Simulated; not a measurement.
# Work function of Nb(100) under Li

PBE-D3(BJ) in the unnamed code; the work function is that of the covered face.

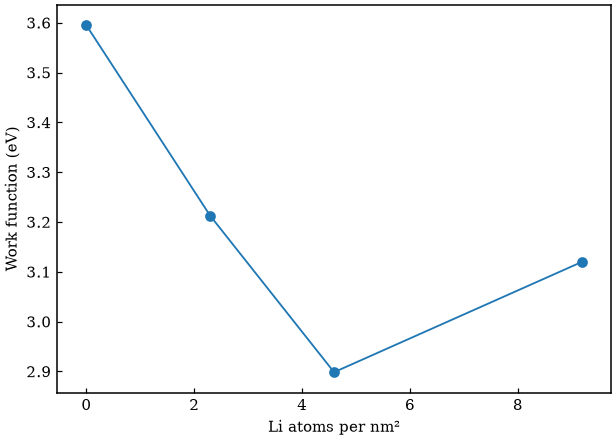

The clean face has 3.59 eV. With Li the work function falls to 2.90 eV at 4.6 per nm², and then rises again to 3.12 eV. The change per atom is largest for the thinnest layers; as the atoms come closer their dipoles weaken each other. Li was placed in hollows in every run. Whether layers this dense form on the real surface, or with other sites, isn't tested.

| Li per nm² | work function (eV) |
| --- | --- |
| 0.00 | 3.59 |
| 2.30 | 3.21 |
| 4.59 | 2.90 |
| 9.18 | 3.12 |

Unless a measurement is named, the values are calculated.

Wall times in the study that this comes from, which may hold more runs than are used here (unnamed code, PBE-D3(BJ), cutoff 420 eV), all on 4 threads of Arm Neoverse V1, shared host:

| run | formula | atoms | k-mesh | wall time |
| --- | --- | --- | --- | --- |
| relaxation of atoms | Nb | 5 | 9×9×1 | 20 s |
| relaxation of atoms and DOS | LiNb20 | 21 | 5×5×1 | 3.9 min |
| relaxation of atoms and DOS | LiNb10 | 22 | 5×5×1 | 3.2 min |
| relaxation of atoms | LiNb5 | 6 | 9×9×1 | 30 s |
